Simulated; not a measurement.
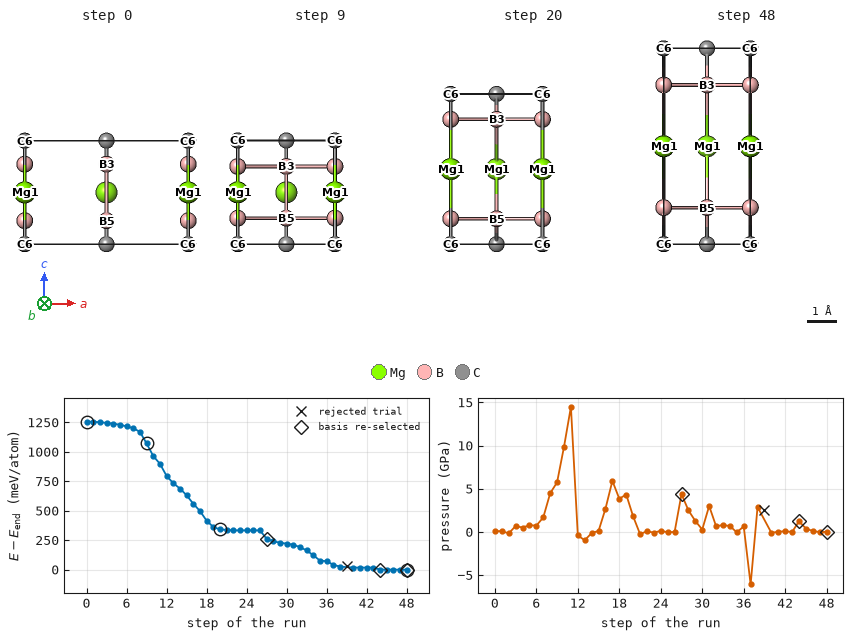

Frames of a relaxation of a crystal of MgB₄C (a generated structure, set up in Cmmm), marked on the history of the run. The picture is a ball-and-stick view of the conventional cell (2 times the calculation's cell), seen along the b axis. Lengths and directions refer to the drawn axes.

All numbers below come from DFT PBE, scalar-relativistic, plane waves, PAW.

Input file:
```yaml
crystal:
  lattice:
    - [2.8624376692, -4.3268367239, 0.0]
    - [2.8624376692, 4.3268367239, 0.0]
    - [0.0, 0.0, 3.6219496683]
  atoms:
    - { symbol: Mg, position: [0.0, 0.0, 0.5] }
    - { symbol: B, position: [0.7893525221, 0.2106474779, 0.7730837691] }
    - { symbol: B, position: [0.2106474779, 0.7893525221, 0.7730837691] }
    - { symbol: B, position: [0.7893525221, 0.2106474779, 0.2269162309] }
    - { symbol: B, position: [0.2106474779, 0.7893525221, 0.2269162309] }
    - { symbol: C, position: [0.0, 0.0, 0.0] }
basis:
  ecutwfc: 420
kpoints:
  mp_grid: { grid: [8, 8, 10] }
hamiltonian:
  xc: pbe
scf:
  occupations: { method: gaussian, width: 0.1 }
output:
  forces: true
  stress: true
  eigenvalues: true
  write_density: true
  write_potential: true
  elf: true
  volumetric_format: npy
relax:
  adjacent_minimum: "off"
  f_tol: 0.01
  max_steps: 80
  cell: { stress_tol: 0.05 }
```

Run as
```bash
dft run input.yaml --threads 1 --pin off --max-ram 2048MiB --backend cpu --events-out ev --progress --plain --runs-dir out
```

Describe the path.

Answer. After 44 accepted moves (48 points after the start) the energy has fallen by 1257 meV per atom. The largest force component goes from 0.049 to 0.00089 eV/Å. The pressure goes from 0.09 to 0.01 GPa. The line search rejected the trial step at point 39 of the run, counted from 0. The SCF was repeated 3 times at an unchanged geometry on a basis and grid sized afresh for the cell, which shifted the energy by 71.5 meV per atom at most. The largest moves relative to the cell, 0.39 Å, are those of B2, B3, B4 and B5. B2 goes roughly along [0 −1 1]. Mg and C stay in place. The volume changes by −34.8 %, with a 5.725 → 3.034 Å (−47.0 %), b 8.654 → 5.626 Å (−35.0 %), c 3.622 → 6.851 Å (+89.2 %). Among the contacts that change: B2–B4 1.978 → 4.292 Å, B2–B3 3.646 → 1.807 Å, Mg1–C6 1.811 → 3.425 Å, B2–B3 (another image) 2.942 → 1.820 Å. New near contacts form: B2–B3 (2.94 → 1.82 Å), B2–C6 (2.00 → 1.57 Å), B3–C6 (2.00 → 1.57 Å), B4–B5 (2.94 → 1.82 Å). Near contacts open: B2–B4 (1.64 → 2.56 Å), B3–B5 (1.64 → 2.56 Å), Mg1–C6 (1.81 → 3.43 Å). Among the angles between lasting bonds that change: B2–Mg1–B4 57.0° → 134.3°. The space group stays Cmmm (No. 65). Energy changes below include the shifts from bases selected anew. From step 0 to 9: B atoms move most (0.10 Å), volume −29.9 %, energy −185 meV per atom. From step 9 to 20: B atoms move most (0.43 Å), volume −7.8 %, energy −730 meV per atom. From step 20 to 48: B atoms move most (0.25 Å), volume +0.9 %, energy −341 meV per atom.

```tsv
step	E − E(0), meV/atom	largest force component, eV/Å	pressure, GPa	volume, Å³/atom	note
0	0.00	0.0489	0.09	14.953	
1	-0.86	0.0662	0.10	14.807	
2	-4.97	0.1215	-0.16	14.193	
3	-10.39	0.1563	0.69	13.518	
4	-17.46	0.2096	0.51	12.986	
5	-25.62	0.6860	0.78	12.600	
6	-40.35	0.1886	0.74	12.142	
7	-55.09	0.1429	1.69	11.673	
8	-86.72	0.2161	4.48	11.095	
9	-185.44	0.0816	5.76	10.479	
10	-292.00	0.2353	9.86	9.801	
12	-461.20	0.7242	-0.41	9.747	
14	-568.08	0.4232	-0.13	9.682	
16	-697.36	0.7014	2.69	9.664	
18	-841.19	0.8202	3.85	9.505	
20	-915.34	0.4932	1.81	9.661	
22	-923.32	0.1221	0.08	9.796	
24	-923.49	0.0133	0.13	9.785	
26	-923.49	0.0004	0.00	9.791	
28	-1015.59	0.0424	2.51	10.019	
30	-1035.66	0.0504	0.29	10.384	
32	-1065.66	0.3407	0.68	10.447	
34	-1135.05	0.6596	0.70	10.310	
36	-1185.04	0.7451	0.65	9.430	
38	-1231.13	0.6333	2.89	9.604	
40	-1238.86	0.0578	-0.09	9.638	
42	-1239.12	0.0051	0.09	9.649	
44	-1255.82	0.0059	1.24	9.655	same geometry, new basis
46	-1256.62	0.0368	0.11	9.739	
48	-1256.79	0.0009	0.01	9.744	same geometry, new basis
```

Timing: the PBE cell relaxation behind this (6 atoms in its input) needed 4.8 min of wall time on one thread of Intel Xeon 6975P-C (Granite Rapids), with a peak memory of 0.51 GiB. The host was shared, and the program was a development build.
